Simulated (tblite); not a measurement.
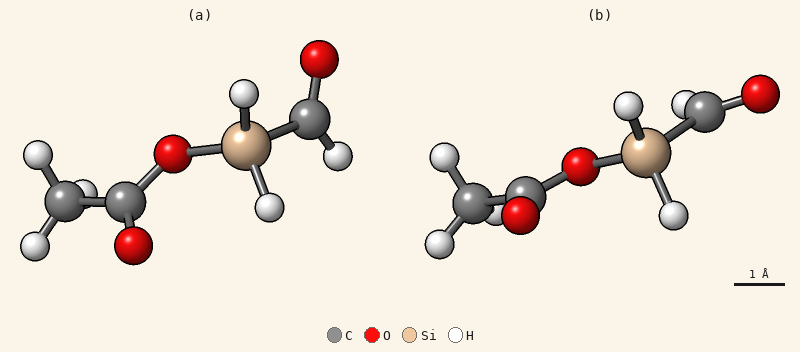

The structure of C3H6O3Si before (left) and after (right) a relaxation, at one scale.

A ball-and-stick model, seen from a free direction.

Theory: GFN2-xTB geometry optimisation, gas phase (tblite). 

Q: What changed between the two?

A: The energy falls by 0.619 eV in 104 geometry steps. The largest move after the best rigid fit is that of an H atom, 1.54 Å. Largest moves by element: H 1.54 Å, O 1.14 Å, C 0.18 Å, Si 0.15 Å. Near-neighbour distances that change, for instance: C–Si 1.850 → 1.917 Å, C–O 1.265 → 1.199 Å, O–Si 1.718 → 1.659 Å, C–H 1.127 → 1.086 Å. Bond angles that change, for instance: O–Si–C 105.9° → 99.4°, Si–C–O 116.9° → 123.0°, H–Si–H 107.8° → 113.8°. Among other motions, groups turn about C–Si by about 85°, O–Si by about 35°.

Timing: the GFN2-xTB geometry optimisation behind this (13 atoms in its input) took 0.61 s of wall time on one thread of Arm Neoverse V1, with a peak memory of 0.18 GiB. The host was shared with other jobs.
